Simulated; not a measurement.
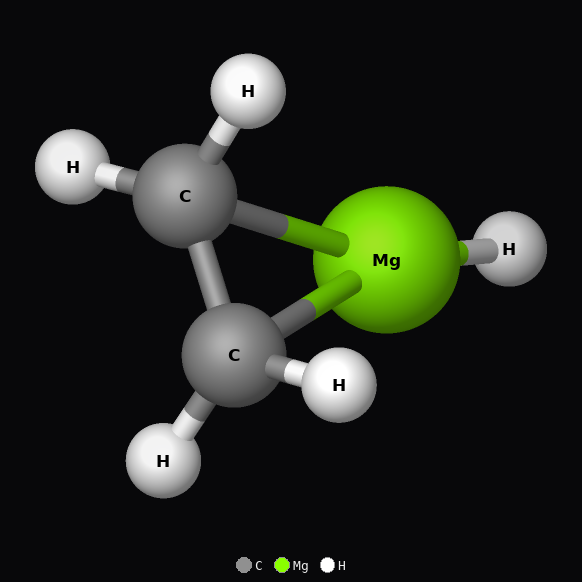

The species has charge +1 and is a spin singlet. The geometry was computed by an optimisation with PBE0-D4/def2-TZVP. No frequency run is at hand to confirm it as a minimum. Method: RKS PBE0-D4/def2-TZVPP.

Predict the main results.

The species is C₂H₅Mg⁺.
- HOMO energy (Kohn–Sham orbital): −12.77 eV
- LUMO energy (Kohn–Sham orbital): −7.45 eV
- HOMO–LUMO gap: 5.32 eV
- dispersion correction: −6.9 kJ/mol

Run time: the PBE0-D4/def2-TZVPP run behind this (8 atoms in its input) needed 2 s (wall time) on 2 threads of Arm Neoverse V2. The host was shared, and the program was a development build.
